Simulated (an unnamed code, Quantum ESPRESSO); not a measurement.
# F-CC-F chair, 1 layer: the energy at a withheld member of a series

How the rows were computed: Quantum ESPRESSO 7.5, PBE, GBRV ultrasoft. Cell and atoms are first relaxed; each strained cell is then held and the atoms relax in it. A periodic run with 15 Å of vacuum in the starting cell gives the vacuum levels, and bands follow along a path. The series steps biaxial strain. Energies count from the lowest.

```
biaxial strain  energy (eV)
          -4 %       0.1740
          -3 %       0.0953
          -2 %       0.0413
          -1 %       0.0102
           1 %       0.0089
           2 %       0.0354
           3 %       0.0777
           4 %       0.1344
```

To predict: What is the energy at 0 %?

**Fit.** The rows at -1 % and 1 % give a slope of (0.0089 − (0.0102))/(1 − (−1)) = −0.00065, so a straight line gives 0.0095 eV. A parabola through these and the row at -2 % gives −0.0006 eV.

**Check.** 0.0000 eV. The line misses by +0.0095 and the parabola by −0.0006 eV. The parabola does better.

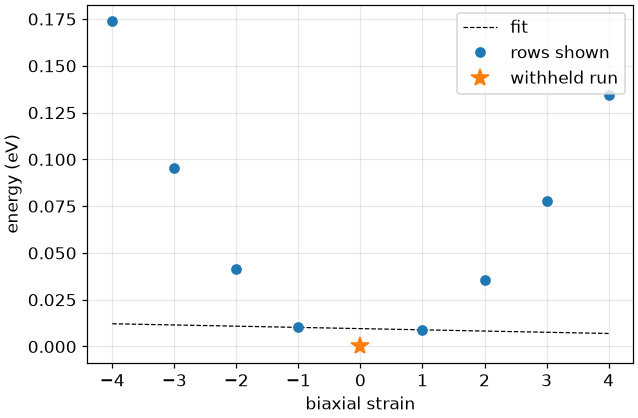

The rows shown, the fit and the withheld run.

**Limits.** Semilocal gaps are too small; the 1×1 cell can't ripple over many cells under compression as a free sheet would. No spin-orbit coupling.

Wall times in the study that this comes from, which may hold more runs than are used here (PBE, CF, 4 atoms), all on 4 MPI ranks of Arm Neoverse V1, shared host:

| program | run | k-mesh | cutoff | runs | wall time |
| --- | --- | --- | --- | --- | --- |
| Quantum ESPRESSO's pw.x | relaxation of atoms | 12×12×1 | 50 Ry | 9 | 7.2 to 19 s each |
| Quantum ESPRESSO's pw.x | SCF | 12×12×1 | 40 Ry | 9 | 3.6 to 6.1 s each |
| Quantum ESPRESSO's pp.x | post-processing | – | – | 9 | 0.7 to 0.71 s each |
| Quantum ESPRESSO's pw.x | bands at fixed density | – | 40 Ry | 9 | 3.8 to 6.2 s each |

Each time is that of one step. Some steps read the files of earlier runs, which need not all be listed here.

[Logs are printed without paths, hosts, clocks, repeated set-up lines and the standing remarks that a program may print on its own settings, such as how far it seeks lower states.]
